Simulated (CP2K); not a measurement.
# CH3F3Si (methyltrifluorosilane) at PBE0/TZV2P-MOLOPT-PBE0-GTH (core potential)

Aim: the energy change on altering one bond length of CH3F3Si (methyltrifluorosilane) at PBE0/TZV2P-MOLOPT-PBE0-GTH (core potential), from 2 runs. 

The calculation is run with CP2K 2026.2.

1 further run of the same task is left out (set aside as unsound or not needed).

### Step 1. The molecule

CH3F3Si: 8 atoms, total charge 0, spin state singlet. As SMILES, `C[Si](F)(F)F`. The shape is that of a PBE0-D4/def2-TZVP optimisation.

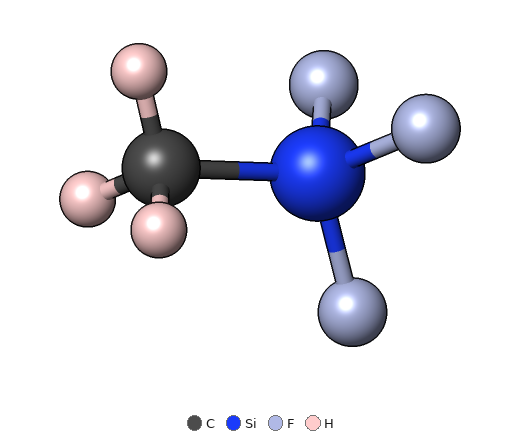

The structure, seen from a chosen angle (carbon dark grey, silicon blue, fluorine light blue, hydrogen pink).

### Step 2. A single-point energy at PBE0/TZV2P-MOLOPT-PBE0-GTH (core potential)

run.inp reads:

```
&global
  project_name run
  run_type ENERGY
  print_level MEDIUM
&end global

&force_eval
  method QUICKSTEP
  &dft
    basis_set_file_name BASIS_MOLOPT_UZH
    basis_set_file_name BASIS_ADMM_UZH
    potential_file_name POTENTIAL_UZH
    # Quickstep
    &qs
      method GPW
      eps_default 1.0E-10
    &end qs
    # plane-wave cutoff in Ry
    &mgrid
      cutoff 400
      rel_cutoff 50
      ngrids 4
    &end mgrid
    # no periodic images
    &poisson
      periodic NONE
      poisson_solver MULTIPOLE
    &end poisson
    &scf
      scf_guess ATOMIC
      eps_scf 1.0E-06
      max_scf 150
      added_mos 5
      &diagonalization
        algorithm STANDARD
      &end diagonalization
      &mixing
        method DIRECT_P_MIXING
        alpha 0.4
      &end mixing
    &end scf
    # functional
    &xc
      &xc_functional
        &pbe
          scale_x 0.75
          scale_c 1.0
        &end pbe
      &end xc_functional
      &hf
        fraction 0.25
        &screening
          eps_schwarz 1.0E-09
        &end screening
        &memory
          max_memory 1050
        &end memory
      &end hf
    &end xc
    &auxiliary_density_matrix_method
      admm_type ADMMS
      exch_correction_func PBEX
    &end auxiliary_density_matrix_method
    # extra output
    &print
      &moments
        periodic F
        reference COM
        max_moment 1
      &end moments
      &mo ON
        energies T
        occupation_numbers T
        ndigits 6
        &each
          qs_scf 0
        &end each
        add_last NUMERIC
      &end mo
      &hirshfeld OFF
      &end hirshfeld
    &end print
  &end dft
  # structure
  &subsys
    # vacuum box
    &cell
      abc 10.6 9.9 10.5
      periodic NONE
    &end cell
    &coord
      C     -0.805300    -0.182700     0.524000
      Si     0.702800     0.141500    -0.456400
      F      1.973400    -0.547200     0.179200
      F      0.569400    -0.403000    -1.932400
      F      1.014000     1.686000    -0.557800
      H     -1.002200    -1.255200     0.579500
      H     -0.690300     0.199900     1.540100
      H     -1.669800     0.303700     0.067900
    &end coord
    &topology
      &center_coordinates
      &end center_coordinates
    &end topology
    &kind C
      basis_set ORB TZV2P-MOLOPT-PBE0-GTH-q4
      basis_set AUX_FIT admm-tzp-q4
      potential GTH-PBE0-q4
    &end kind
    &kind Si
      basis_set ORB TZV2P-MOLOPT-PBE0-GTH-q4
      basis_set AUX_FIT admm-tzp-q4
      potential GTH-PBE0-q4
    &end kind
    &kind F
      basis_set ORB TZV2P-MOLOPT-PBE0-GTH-q7
      basis_set AUX_FIT admm-tzp-q7
      potential GTH-PBE0-q7
    &end kind
    &kind H
      basis_set ORB TZV2P-MOLOPT-PBE0-GTH-q1
      basis_set AUX_FIT admm-tzp-q1
      potential GTH-PBE0-q1
    &end kind
  &end subsys
&end force_eval
```

Command:

```console
$ OMP_NUM_THREADS=1 cp2k.psmp run.inp > run.out
```

The program printed:

```text
CP2K| version string:                                       CP2K version 2026.2
[...]
 GLOBAL| Method name                                                        CP2K
[...]
 GLOBAL| Run type                                                         ENERGY
[...]
 DFT| Spin restricted Kohn-Sham (RKS) calculation                            RKS
 DFT| Multiplicity                                                             1
[...]
 DFT| Charge                                                                   0
[...]
 FUNCTIONAL| PBE:
 QS| Method:                                                                 GPW
[...]
 QS| Density cutoff [a.u.]:                                                200.0
[...]
 QS| Relative density cutoff [a.u.]:                                        25.0
[...]
                             - Atoms:                                          8
[...]
                             - Spherical basis functions:                    187
[...]
 Number of electrons:                                                         32
[...]
     1 P_Mix/Diag. 0.40E+00    3.5     2.31151291       -80.7613383406 -8.08E+01
[...]
    15 DIIS/Diag.  0.38E-05    2.1     0.00000059       -84.2277419736 -3.99E-12
  *** SCF run converged in    15 steps ***
[...]
  Overlap energy of the core charge distribution:               0.00000105526240
  Self energy of the core charge distribution:               -224.39460794089314
  Core Hamiltonian energy:                                     62.68157193597031
  Hartree energy:                                              95.60010206242302
  Exchange-correlation energy:                                -13.90142646374229
  Hartree-Fock Exchange energy:                                -4.21338262258097
  Total energy:                                               -84.22774197356067
[...]
                     Mulliken Population Analysis
 #  Atom  Element  Kind  Atomic population                           Net charge
       1     C        1          4.314609                             -0.314609
       2     Si       2          2.842403                              1.157597
       3     F        3          7.363444                             -0.363444
       4     F        3          7.363438                             -0.363438
       5     F        3          7.362818                             -0.362818
       6     H        4          0.917906                              0.082094
       7     H        4          0.917721                              0.082279
       8     H        4          0.917662                              0.082338
 # Total charge                             32.000000                  0.000000
[...]
  Dipole moment [Debye]
    X= -0.2022364E+01 Y= -0.4358948E+00 Z=  0.1315235E+01  Total=      2.4514901
 ENERGY| Total FORCE_EVAL ( QS ) energy [hartree]            -84.227741973560668
[...]
```

Run time: 34 s. Hardware: 1 thread of Arm Neoverse V2, shared host; peak memory 0.99 GiB.

### Step 3. The distorted shape, same level

job.inp reads:

```
&FORCE_EVAL
 METHOD QUICKSTEP
 &DFT
  BASIS_SET_FILE_NAME BASIS_MOLOPT_UZH
  BASIS_SET_FILE_NAME BASIS_ADMM_UZH
  POTENTIAL_FILE_NAME POTENTIAL_UZH
  &QS
   METHOD GPW
   EPS_DEFAULT 1.0E-10
  &END
  &MGRID
   CUTOFF 400
   REL_CUTOFF 50
   NGRIDS 4
  &END
  &POISSON
   PERIODIC NONE
   POISSON_SOLVER MULTIPOLE
  &END
  &SCF
   SCF_GUESS ATOMIC
   EPS_SCF 1.0E-06
   MAX_SCF 40
   &OT
    MINIMIZER DIIS
    PRECONDITIONER FULL_ALL
   &END
   &OUTER_SCF
    EPS_SCF 1.0E-06
    MAX_SCF 10
   &END
  &END
  &XC
   &XC_FUNCTIONAL
    &PBE
     SCALE_X 0.75
     SCALE_C 1.0
    &END
   &END
   &HF
    FRACTION 0.25
    &SCREENING
     EPS_SCHWARZ 1.0E-09
    &END
    &MEMORY
     MAX_MEMORY 1050
    &END
   &END
  &END
  &AUXILIARY_DENSITY_MATRIX_METHOD
   ADMM_TYPE ADMMS
   EXCH_CORRECTION_FUNC PBEX
  &END
  &PRINT
   &MOMENTS
    PERIODIC F
    REFERENCE COM
    MAX_MOMENT 1
   &END
   &MO_CUBES
    NLUMO 5
    NHOMO -1
    WRITE_CUBE F
   &END
   &HIRSHFELD OFF
   &END
  &END
 &END
 &SUBSYS
  &CELL
   ABC 11.7 9.9 10.5
   PERIODIC NONE
  &END
  &COORD
   C     -1.821778     0.368259     0.015521
   Si    -0.313678     0.692459    -0.964879
   F      1.973400    -0.547200     0.179200
   F     -0.447078     0.147959    -2.440879
   F     -0.002478     2.236959    -1.066279
   H     -2.018678    -0.704241     0.071021
   H     -1.706778     0.750859     1.031621
   H     -2.686278     0.854659    -0.440579
  &END
  &TOPOLOGY
   &CENTER_COORDINATES
   &END
  &END
  &KIND C
   BASIS_SET ORB TZV2P-MOLOPT-PBE0-GTH-q4
   BASIS_SET AUX_FIT admm-tzp-q4
   POTENTIAL GTH-PBE0-q4
  &END
  &KIND Si
   BASIS_SET ORB TZV2P-MOLOPT-PBE0-GTH-q4
   BASIS_SET AUX_FIT admm-tzp-q4
   POTENTIAL GTH-PBE0-q4
  &END
  &KIND F
   BASIS_SET ORB TZV2P-MOLOPT-PBE0-GTH-q7
   BASIS_SET AUX_FIT admm-tzp-q7
   POTENTIAL GTH-PBE0-q7
  &END
  &KIND H
   BASIS_SET ORB TZV2P-MOLOPT-PBE0-GTH-q1
   BASIS_SET AUX_FIT admm-tzp-q1
   POTENTIAL GTH-PBE0-q1
  &END
 &END
&END

&GLOBAL
 PROJECT job
 RUN_TYPE ENERGY
 PRINT_LEVEL MEDIUM
&END
```

Command:

```console
$ OMP_NUM_THREADS=1 cp2k.psmp -i job.inp > job.out 2>&1
```

The program printed, cut to the lines that bear on the results:

```text
CP2K| version string:                                       CP2K version 2026.2
[...]
 GLOBAL| Method name                                                        CP2K
[...]
 GLOBAL| Run type                                                         ENERGY
[...]
 DFT| Spin restricted Kohn-Sham (RKS) calculation                            RKS
 DFT| Multiplicity                                                             1
[...]
 DFT| Charge                                                                   0
[...]
 FUNCTIONAL| PBE:
 QS| Method:                                                                 GPW
[...]
 QS| Density cutoff [a.u.]:                                                200.0
[...]
 QS| Relative density cutoff [a.u.]:                                        25.0
[...]
                             - Atoms:                                          8
[...]
                             - Spherical basis functions:                    187
[...]
 Number of electrons:                                                         32
[...]
     1 OT DIIS     0.15E+00    3.9     0.08637213       -81.4468753277 -8.14E+01
[...]
    40 OT DIIS     0.15E+00    2.4     0.00000075       -84.0357108383 -9.08E-10
  *** SCF run converged in    40 steps ***
[...]
  Overlap energy of the core charge distribution:               0.00000104154478
  Self energy of the core charge distribution:               -224.39460794089314
  Core Hamiltonian energy:                                     62.09496900443142
  Hartree energy:                                              96.14604337573971
  Exchange-correlation energy:                                -13.73863044756776
  Hartree-Fock Exchange energy:                                -4.14348587155564
  Total energy:                                               -84.03571083830063
[...]
                     Mulliken Population Analysis
 #  Atom  Element  Kind  Atomic population                           Net charge
       1     C        1          4.263594                             -0.263594
       2     Si       2          2.853140                              1.146860
       3     F        3          7.592528                             -0.592528
[...]
  Dipole moment [Debye]
    X= -0.6960530E+01 Y=  0.1871037E+01 Z= -0.5874358E+00  Total=      7.2315175
[...]
 HOMO - LUMO gap [eV] :    4.136064
 ENERGY| Total FORCE_EVAL ( QS ) energy [hartree]            -84.035710838300631
[...]
```

Wall time 1.7 min (1 thread of Arm Neoverse V2, shared host); peak memory 1.1 GiB.

### Step 4. Summary of results

At PBE0/TZV2P-MOLOPT-PBE0-GTH (core potential):

| quantity | value |
| --- | --- |
| first shape: total energy | -84.22774 Eh |
| first shape: dipole moment | 2.45 D |
| first shape: HOMO energy | -10.48 eV |
| first shape: LUMO energy | 0.42 eV |
| first shape: HOMO–LUMO gap | 10.90 eV |
| distorted shape: total energy | -84.03571 Eh |
| distorted shape: dipole moment | 7.23 D |
| distorted shape: HOMO energy | -8.16 eV |
| distorted shape: LUMO energy | -4.03 eV |
| distorted shape: HOMO–LUMO gap | 4.14 eV |
| energy change with the Si2–F3 bond stretched from 1.579 to 2.842 Å | 5.225 eV |

**Reading.** With the Si2–F3 bond stretched from 1.579 to 2.842 Å the energy rises by 5.23 eV (504 kJ/mol). A restricted reference can't describe the breaking bond well at this length.
